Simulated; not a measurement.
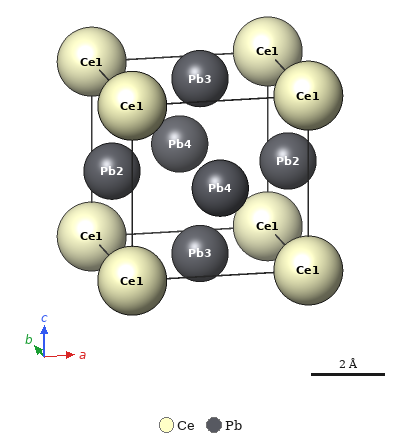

The structure as given in the input (spheres-only view of the cell of the calculation, seen slightly off an axis; atoms are numbered from 1 in the order of the input).

# CePb3: single-point calculation

CePb3 (4 atoms in the cell), computed with DFT PBE+U, spin-orbit coupling, plane waves, PAW, Ueff = 5 eV on Ce f.

The run did not end well. Figures and captions count atoms from 1; the log counts them from 0 in places.

**The input**
```yaml
crystal:
  lattice:
    - [4.9719122094, 0.0, 0.0]
    - [0.0, 4.9719122094, 0.0]
    - [0.0, 0.0, 4.9719122094]
  atoms:
    - { symbol: Ce, position: [0.0, 0.0, 0.0], spin: 1.0, spin_axis: [0.0, 0.0, 1.0] }
    - { symbol: Pb, position: [0.0, 0.5, 0.5] }
    - { symbol: Pb, position: [0.5, 0.5, 0.0] }
    - { symbol: Pb, position: [0.5, 0.0, 0.5] }
basis:
  ecutwfc: 420
  ecutrho_ratio: 4
kpoints:
  mp_grid: { grid: [6, 6, 6] }
hamiltonian:
  xc: pbe
  hubbard: { sites: [{ species: Ce, l: f, u_eff: 5.0 }] }
scf:
  occupations: { method: gaussian, width: 0.05 }
  lower_state_search: "off"
output:
  forces: true
  stress: true
  eigenvalues: true
  populations: true
  hubbard: { sites: [{ species: Ce, l: f }] }
  dos: { projected: true, de: 0.02 }
  write_density: true
  write_potential: true
  elf: true
  volumetric_format: npy
magnetization:
  noncollinear: true
  spin_orbit: true
checkpoint:
  read: start.run
  write: ck
  compress: false
  write_wavefunctions: false
  write_every: 100000
```

Launched with:
```bash
dft run input.yaml --threads 2 --pin off --max-ram 2662MiB --backend cpu --events-out ev --progress --plain --runs-dir out
```

**What the program printed**
```
Warning: output.stress: scf.convergence.dr2_threshold = 1e-7 eV (the SCF's general default) is looser than the 4e-10 eV advised for a printed stress (1e-10 eV for each atom of the cell: 4). What an SCF threshold leaves in a stress goes as its square root, and in the free energy as the threshold itself, and one threshold admits the most on a small cell: of the crystals measured, under no hybrid functional and no lock of the moments, on runs that ended without the residual-converged pass, on stresses that held no estimate of that error, the worst erred by over 100 MPa in a component at 1e-7 eV an atom and by under 5 at 1e-10. Set scf.convergence.dr2_threshold to 4e-10 eV or tighter. The threshold is an SCF's pass mark: one that does not reach it within its budget of iterations ends unconverged, or closes short of it on a stop that the run arms, and scf.convergence.dr2_threshold's page says what that costs each kind of run
Ce: projections on atomic orbitals take those of the free atom [Kr 4d10] 4f1 5s2 5p6 5d1 6s2, of charge +0.00 (hamiltonian.pseudopotentials.projection_atoms); the dataset's partial waves leave at most 7.5e-7 of an orbital's norm unspanned inside its sphere
Pb: projections on atomic orbitals take those of the free atom [Xe 4f14] 5d10 6s2 6p2, of charge +0.00 (hamiltonian.pseudopotentials.projection_atoms); the dataset's partial waves leave at most 4.5e-6 of an orbital's norm unspanned inside its sphere
band count auto-derived: 74 (N_el = 54.0; filled up to band 54; 66 by the electrons, moments and atoms)
Engine: dft, aarch64-unknown-linux-gnu
Pseudopotentials: kind: paw_fr
Pseudopotential: Ce, paw_fr, valence charge 12, recommended cutoff 420 eV (normal), Ce.paw#standard-fr
Pseudopotential: Pb, paw_fr, valence charge 14, recommended cutoff 420 eV (normal), Pb.paw#standard-fr
Functional definition: PBE
  parameter kappa = 0.804
  parameter beta = 0.06672455060314922
  exchange = pbe_x(kappa = kappa, mu = beta*pi^2/3)
  correlation = pbe_c(beta = beta)
Crystal: 4 atoms, lattice volume = 122.905 Å³
Basis set: ecut = 420 eV, 2469 PW (Γ), exchange–correlation on 72×72×72 points (8 copies of the dense FFT grid, shifted against one another)
Bands: 74, of which v1, the nominal top of the filled ones, is band 54 counted from 1 (53 counted from 0)
Symmetry: 8 space group operations + 8 with time reversal
Magnetic group: BNS 123.345 (UNI 1005), of the structure as read, at distance tolerance 5.0e-5 Å
k-points: 40 of 216 (time reversal used)
Projection manifold: j_resolved (fully-relativistic pseudo-atomic orbitals)
Non-local potential: Ce, projectors of the file, l = 0: 3, l = 1: 4, l = 2: 4, l = 3: 6
Non-local potential: Pb, projectors of the file, l = 0: 2, l = 1: 4, l = 2: 4, l = 3: 4
PAW form: soft (Blöchl's): semilocal exchange-correlation on the pseudo side does not see the compensation charge
PAW one-centre angular grid: Ce, 590 points (default); XC on 64 Gauss nodes
PAW one-centre angular grid: Pb, 590 points (default); XC on 96 Gauss nodes
Initial density: read from a saved state, or passed on in memory by an earlier SCF of this step, an earlier step, the calling program or the single point that the run made first
Stability of the state it starts from, as read at its close in the noncollinear treatment: not read negative (Ritz values of 1 − χ₀K, real part plus size of imaginary part, from 0.12 to 0.41, by its mixing steps under the symmetry group of the SCF that read it)
Starting moments: Σ|m| = 1 μB on 1 of 4 sites; this step starts from the density that it was given
Initial wavefunctions: pseudopotential atomic-orbital guess
Functional: x = pbe(κ = 0.804, μ = 0.2195149727645171), c = pbe(β = 0.06672455060314922)
iter 1 solved again at ethr=1.68e-6 eV; its pass at ethr=3.10e-3 eV (dr2=9.09e-4 eV) is discarded
SCF iter   1: F=—  HF=-42417.783533 eV  |F-HF|=—  |Δ(HF+E_count)|=         —  Δρ=8.40e-4  dr2=8.81e-4  dr2_m=9.15e-5  ethr=1.68e-6  |M|=2.20e-1 ∫|m|=5.09e-1 μB  |m|>n=0.0e0 m-floor=0.0e0 τ_xc=4.7e-3 mc-row=0.0e0  β_m=0.30  ⟨swp⟩=3.0  Hψ=23038  notcnv=0
preconditioner: auto → Kerker (q_TF=auto, 2.379 Å⁻¹)  [metal: Δε(μ)=0.008 eV  Ē_g=14.954 eV  σ=0.050 eV  W_gap=0.09  n_scr=26 (ndim 8)  ℏωp=24.2 eV  f_vac=0.001  D(μ)=4.61/eV (n_scr^D=32)]
spin=Noncollinear: Kerker preconditioning applied to the charge; magnetization (m_x, m_y, m_z) channels mix plain (no charge-response kernel on spin).
SCF iter   2: F=—  HF=-42417.783604 eV  |F-HF|=—  |Δ(HF+E_count)|=   7.14e-5  Δρ=6.55e-4  dr2=5.70e-4  dr2_m=5.66e-5  ethr=1.63e-6  |M|=2.24e-1 ∫|m|=5.08e-1 μB  |m|>n=0.0e0 m-floor=0.0e0 τ_xc=4.7e-3 mc-row=0.0e0  β_m=0.65  ⟨swp⟩=1.0  Hψ=2960  notcnv=0
SCF iter   3: F=—  HF=-42417.783670 eV  |F-HF|=—  |Δ(HF+E_count)|=   6.52e-5  Δρ=8.72e-5  dr2=1.41e-5  dr2_m=2.18e-6  ethr=1.06e-6  |M|=2.41e-1 ∫|m|=5.10e-1 μB  |m|>n=0.0e0 m-floor=0.0e0 τ_xc=4.9e-3 mc-row=0.0e0  β_m=0.82  ⟨swp⟩=2.1  Hψ=3858  notcnv=0
SCF iter   4: F=—  HF=-42417.783746 eV  |F-HF|=—  |Δ(HF+E_count)|=   7.59e-5  Δρ=7.88e-5  dr2=1.82e-6  dr2_m=1.75e-6  ethr=2.62e-8  |M|=2.45e-1 ∫|m|=5.12e-1 μB  |m|>n=0.0e0 m-floor=0.0e0 τ_xc=4.9e-3 mc-row=0.0e0  β_m=0.91  ⟨swp⟩=2.4  Hψ=5028  notcnv=0
SCF iter   5: F=—  HF=-42417.783753 eV  |F-HF|=—  |Δ(HF+E_count)|=   7.28e-6  Δρ=7.09e-5  dr2=2.64e-7  dr2_m=1.42e-6  ethr=3.36e-9  |M|=2.47e-1 ∫|m|=5.14e-1 μB  |m|>n=0.0e0 m-floor=0.0e0 τ_xc=4.9e-3 mc-row=0.0e0  β_m=0.96  ⟨swp⟩=2.0  Hψ=5122  notcnv=0
SCF iter   6: F=—  HF=-42417.783762 eV  |F-HF|=—  |Δ(HF+E_count)|=   8.71e-6  Δρ=5.88e-5  dr2=2.51e-7  dr2_m=9.76e-7  ethr=1.85e-10  |M|=2.50e-1 ∫|m|=5.15e-1 μB  |m|>n=0.0e0 m-floor=0.0e0 τ_xc=4.9e-3 mc-row=0.0e0  β_m=0.78  ⟨swp⟩=15.2  Hψ=31365  notcnv=0
SCF iter   7: F=—  HF=-42417.783770 eV  |F-HF|=—  |Δ(HF+E_count)|=   8.43e-6  Δρ=4.38e-5  dr2=2.61e-7  dr2_m=5.43e-7  ethr=4.65e-10  |M|=2.54e-1 ∫|m|=5.17e-1 μB  |m|>n=0.0e0 m-floor=0.0e0 τ_xc=4.9e-3 mc-row=0.0e0  β_m=0.37  ⟨swp⟩=3.0  Hψ=6783  notcnv=0
SCF iter   8: F=—  HF=-42417.783775 eV  |F-HF|=—  |Δ(HF+E_count)|=   5.34e-6  Δρ=3.06e-5  dr2=4.98e-8  dr2_m=2.66e-7  ethr=1.85e-10  |M|=2.57e-1 ∫|m|=5.19e-1 μB  |m|>n=0.0e0 m-floor=0.0e0 τ_xc=4.9e-3 mc-row=0.0e0  β_m=0.91  ⟨swp⟩=9.6  Hψ=23744  notcnv=0
SCF iter   9: F=—  HF=-42417.783780 eV  |F-HF|=—  |Δ(HF+E_count)|=   5.07e-6  Δρ=9.87e-6  dr2=2.13e-8  dr2_m=3.08e-8  ethr=9.22e-11  |M|=2.64e-1 ∫|m|=5.23e-1 μB  |m|>n=0.0e0 m-floor=0.0e0 τ_xc=5.0e-3 mc-row=0.0e0  β_m=1.00  ⟨swp⟩=15.3  Hψ=31374  notcnv=0
SCF iter  10: F=—  HF=-42417.783781 eV  |F-HF|=—  |Δ(HF+E_count)|=   8.42e-7  Δρ=1.04e-5  dr2=9.28e-9  dr2_m=3.27e-8  ethr=3.94e-11  |M|=2.64e-1 ∫|m|=5.23e-1 μB  |m|>n=0.0e0 m-floor=0.0e0 τ_xc=5.0e-3 mc-row=0.0e0  β_m=1.00  ⟨swp⟩=10.3  Hψ=20994  notcnv=0
SCF iter  11: F=—  HF=-42417.783784 eV  |F-HF|=—  |Δ(HF+E_count)|=   2.74e-6  Δρ=4.59e-6  dr2=2.21e-8  dr2_m=6.89e-9  ethr=1.72e-11  |M|=2.67e-1 ∫|m|=5.25e-1 μB  |m|>n=0.0e0 m-floor=0.0e0 τ_xc=5.0e-3 mc-row=0.0e0  β_m=1.00  ⟨swp⟩=13.3  Hψ=28576  notcnv=0
iter 12 did not close the SCF: its close was put off for a magnetic moment that had not settled (scf_convergence_deferred on its scf_iter line)
SCF iter  12: F=-42417.783785 eV  HF=-42417.783785 eV  |F-HF|=5.22e-9  |Δ(HF+E_count)|=   1.32e-6  Δρ=2.13e-6  dr2=5.88e-9  dr2_m=4.84e-10  ethr=1.72e-11  |M|=2.69e-1 ∫|m|=5.26e-1 μB  |m|>n=0.0e0 m-floor=0.0e0 τ_xc=5.0e-3 mc-row=0.0e0  β_m=1.00  ⟨swp⟩=13.4  Hψ=29201  notcnv=0
```

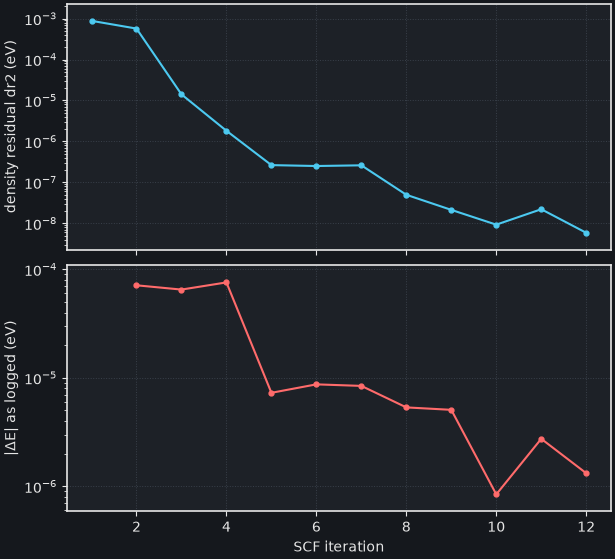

Convergence of the self-consistent field: density residual dr2 and size of the energy change against the SCF iteration. The run ended after 12 iterations.

**What the run reported**

- outcome: stopped at the time limit
- space group (tolerance 0.01 Å): Pm-3m (221)
- hardware: 2 threads of Arm Neoverse V1, 24 GiB of memory available, shared host
- wall time: 4.2 min (CPU time 8.4 min)
- peak memory: 1.5 GiB

The run was cut off by its time limit, so the output is incomplete. Warnings of the run: the SCF threshold is looser than advised for the printed stress.
